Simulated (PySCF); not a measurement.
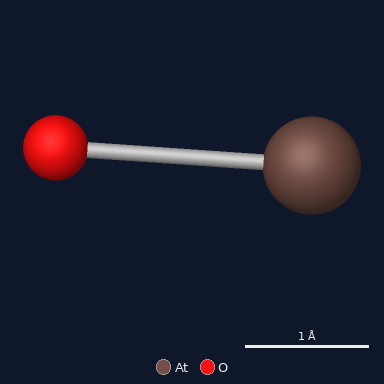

A diatomic species, drawn at its r2SCAN/def2-SVPD bond length. State: charge −1, singlet. Program: PySCF 2.14.0; At def2-SVPD with ECP60, O def2-SVPD; scalar-relativistic core potentials.

Give the equilibrium distance, the harmonic wavenumber and the dissociation energy to ground-configuration atoms with CCSD(T)/def2-SVPD; MP2/def2-SVPD; r2SCAN/def2-SVPD; r2SCANh/def2-SVPD.

The species is AtO⁻.

```
            level  r_e (Å)  ω_e (cm⁻¹)  D_e (eV)
CCSD(T)/def2-SVPD    2.128         495      1.20
    MP2/def2-SVPD    2.065         637      1.39
 r2SCAN/def2-SVPD    2.090         547      1.44
r2SCANh/def2-SVPD    2.083         554      1.22
```

The run warned: large T1 diagnostic.
